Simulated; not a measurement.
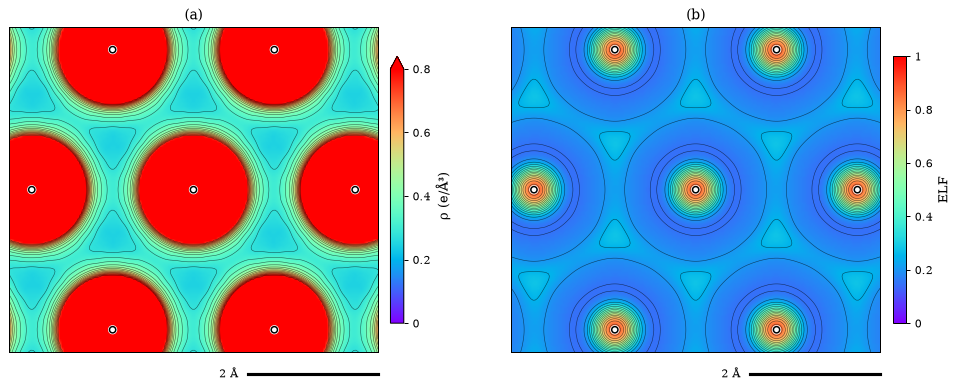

Figure. Cu. (a) valence electron density; (b) ELF on the (111) plane of the conventional cell. Circles mark the nuclei in the plane (Cu).

Space group Fm-3m; a generated structure, not necessarily the stable one; computed without spin polarisation; PAW files of the earlier set (soft_1).

Theory: DFT LDA, scalar-relativistic, plane waves, PAW.

The density is the valence pseudo-density of a PAW calculation; it isn't the true density close to the nuclei.

```
CELL_PARAMETERS angstrom
3.51798 0.00000 0.00000
0.00000 3.51798 0.00000
0.00000 0.00000 3.51798
ATOMIC_POSITIONS crystal
Cu 0.00000 0.00000 0.00000
Cu 0.50000 0.50000 0.00000
Cu 0.50000 0.00000 0.50000
Cu 0.00000 0.50000 0.50000
```

What does the map show?

The section cuts through Cu sites.
Cu–Cu (2.49 Å): ρ is about 0.3 e/Å³ halfway; the ELF is about 0.20 at the midpoint; no shared electron pair shows on this line.
Between the atoms the lowest density in this plane is 0.25 e/Å³.
The features right at Cu lie inside the PAW spheres, where the map follows smoothed inner orbitals and isn't to be read closely.

Does the calculation give a band gap?

It is gapless in this calculation (a metal or semimetal).

Run time: the LDA cell relaxation behind this took 4.4 s (wall time) on 8 threads of Intel Xeon Platinum 8488C (Sapphire Rapids), with a peak memory of 0.42 GiB. Launch command: `dft run input.yaml --threads 8 --pin off --max-ram 16384MiB --backend cpu --events-out ev --progress --plain --runs-dir out`. The host was shared with other jobs. The program was a development build.
